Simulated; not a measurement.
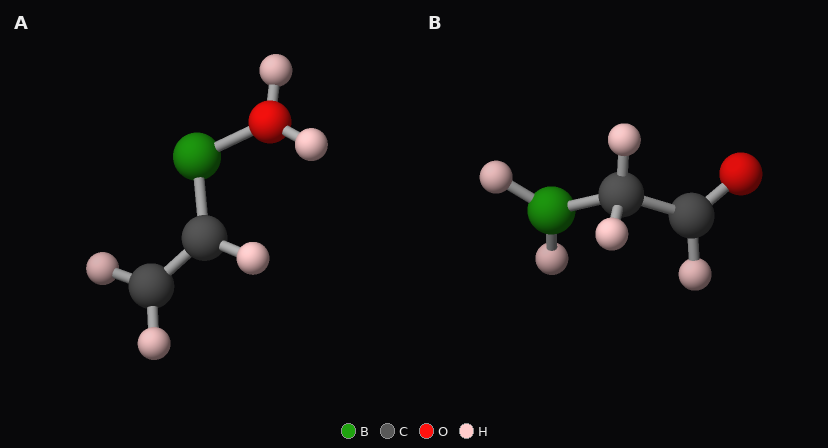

2 stationary structures of one formula. Geometries: PBE0-D4/def2-TZVP. Electronic energies: B3LYP-D4/def2-TZVPP, without zero-point energy. No frequency run is at hand to confirm each as a minimum. Each is one conformer, not always the lowest.

Which structure is the most stable?

B is lowest; A lies 65.5 kcal/mol above it.

Give E(B) − E(A) in kcal/mol at these levels too: r2SCAN-D4/def2-TZVPP; ωB97M-V/def2-TZVPP; PBE0-D4/def2-TZVP; PBE-D4/def2-TZVPP; B3LYP-D4/def2-TZVPP; RHF-CCSD(T) (frozen core)/def2-TZVPP; PBE0-D4/def2-TZVPP.

```json
{"level": "r2SCAN-D4/def2-TZVPP", "E(B) − E(A) (kcal/mol)": "−67.3"}
{"level": "ωB97M-V/def2-TZVPP", "E(B) − E(A) (kcal/mol)": "−64.9"}
{"level": "PBE0-D4/def2-TZVP", "E(B) − E(A) (kcal/mol)": "−68.2"}
{"level": "PBE-D4/def2-TZVPP", "E(B) − E(A) (kcal/mol)": "−64.1"}
{"level": "B3LYP-D4/def2-TZVPP", "E(B) − E(A) (kcal/mol)": "−65.5"}
{"level": "RHF-CCSD(T) (frozen core)/def2-TZVPP", "E(B) − E(A) (kcal/mol)": "−64.2"}
{"level": "PBE0-D4/def2-TZVPP", "E(B) − E(A) (kcal/mol)": "−66.7"}
```

Time and hardware: 14 timed runs behind this (inputs of 9 atoms) took 3.3 to 76 s of wall time each (median 4.8 s), on 2 threads of Intel Xeon Platinum 8259CL. For example: PBE-D4/def2-TZVPP (2 runs), 3.3 s each; CCSD(T)/def2-TZVPP (2 runs), 66 to 76 s each. Each time covers all that its run computed. The hosts were shared with other jobs. The program was a development build.
